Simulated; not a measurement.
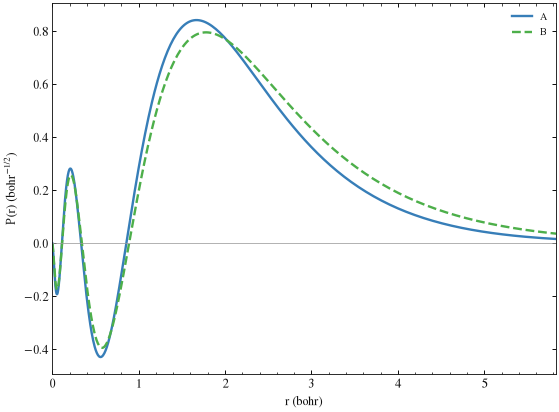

Two nuclei with the same 55 electrons, [Xe] 6s1 (high spin), were computed: Ba⁺; Cs. Theory: scalar-relativistic Kohn-Sham, PBE, spin-polarised, spherical densities, finite nucleus (computed with the in-house radial solver).

The plot shows P(r) = r R(r) of the 5p down orbital in both runs (large components where relativistic).

Assign A and B.

Answer. A is Ba⁺ (⟨r⟩ = 1.91 bohr, eigenvalue −24.3 eV); B is Cs (⟨r⟩ = 2.08 bohr, eigenvalue −13.4 eV). The larger nuclear charge pulls the orbital in.

Timing: of two timed runs behind this, the shorter took 6.8 s of wall time and the longer 7 s, on one thread (processor not recorded).
